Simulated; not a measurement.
## Redistribution: 2 SiH(CH3)(SiH3)F → SiH(CH3)(SiH3)2 + SiH(CH3)F2

Species: SiH(CH3)(SiH3)F, singlet; SiH(CH3)(SiH3)2, singlet; SiH(CH3)F2, singlet. The partners trade F for SiH3; both sit on Si, so the bond types are kept.

Shapes, held fixed at every level: PBE0-D4/def2-TZVP. Programs: an electronic-structure code. The zero-point and thermal change to 298 K, harmonic and unscaled (PBE0-D4/def2-TZVP), is +1.2 kJ/mol.

```
               level                   kind  ΔH(298 K) (kJ/mol)  less CCSD(T)/CBS estimate core time (sum over the molecules)
    SPW92/def2-TZVPP                    LDA               -41.9                       +1.1                               14 s
 BHLYP-D4/def2-TZVPP          global hybrid               -40.7                       +2.3                               30 s
  PBE0-D4/def2-TZVPP          global hybrid               -42.7                       +0.3                               30 s
      MP2/def2-TZVPP    perturbation theory               -47.5                       -4.5                                  –
    CCSD(T)/def2-SVP  coupled cluster or CI               -46.5                       -3.5                               33 s
  CCSD(T)/def2-TZVPP  coupled cluster or CI               -44.9                       -1.9                             14 min
CCSD(T)/CBS estimate  coupled cluster or CI               -43.0                        0.0                             17 min
```

The highest level, CCSD(T)/CBS estimate, gives ΔH(298 K) = -43.0 kJ/mol; the levels span -47.5 to -40.7. The column of differences is taken from that level and isn't an error. No measured value is set beside it here. The CBS estimate extrapolates MP2 from def2-TZVPP and def2-QZVPP and adds CCSD(T) − MP2 in the triple-zeta set, cores frozen. Core time is wall time times threads, on shared x86 and Arm servers, and rough.

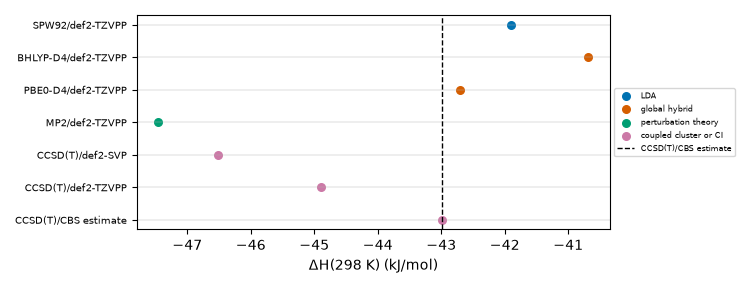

The values of the table, level by level.

Cost: 18 of the runs behind this (inputs of 8 to 14 atoms) took 0.95 s to 3.7 min of wall time each (median 4.1 s), on 2 to 4 threads of AMD EPYC 7R13 or Intel Xeon Platinum 8488C (where recorded), plus one NVIDIA H100 GPU for one of the runs. Among them: BHLYP-D4/def2-TZVPP single point (3 runs), 1.9 to 4.4 s each on 2 to 4 threads; PBE0-D4/def2-TZVP vibrational analysis (3 runs), 1.7 to 3.7 min each on 2 to 4 threads. Each time covers all that its run computed. Some hosts and some GPUs were shared, so the times are rough. The program was a development build.
